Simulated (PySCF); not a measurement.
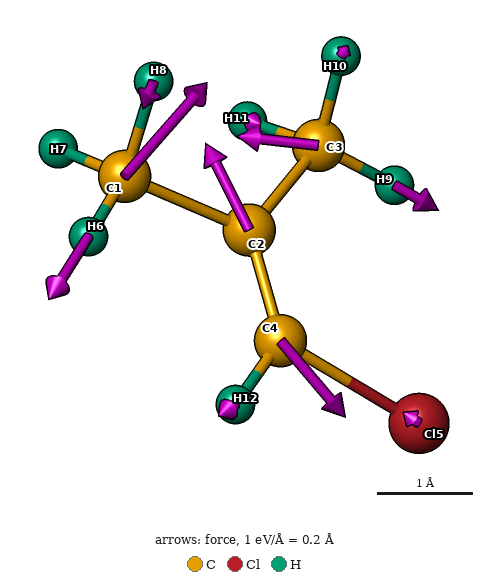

Starting geometry of C4H7Cl with the computed forces as purple arrows. Style: ball-and-stick. Shown at a tilt.

The start comes from MMFF94s. Its atoms were then displaced at random by about 0.03 Å.

Method: PBE0-D3(BJ)/def2-SVP geometry optimisation, gas phase (PySCF 2.14.0, density-fitted response routines). 

**Is this structure relaxed? If not, where do the atoms go?**

It isn't relaxed: the largest force vector, on C1, is 7.85 eV/Å. The final displacements follow the starting forces only in part (cosine between the two patterns 0.53). H11 moves most after the best rigid fit: 0.11 Å. By element the largest moves are H 0.11 Å, C 0.08 Å, Cl 0.06 Å. Among the contacts that change: C1–H6 0.986 → 1.099 Å, C4–Cl5 1.825 → 1.730 Å, C1–C2 1.587 → 1.499 Å, C2–C4 1.270 → 1.339 Å. Bond angles that change, for instance: C2–C4–H12 131.1° → 122.5°, Cl5–C4–H12 106.5° → 112.8°, H6–C1–H7 113.9° → 108.2°. Over 8 geometry steps the energy falls by 21.0 kcal/mol.

The PBE0-D3(BJ)/def2-SVP geometry optimisation behind this (12 atoms in its input) took 36 s of wall time on one thread of Arm Neoverse V1, with a peak memory of 0.45 GiB. The host was shared with other jobs, which can slow a run.
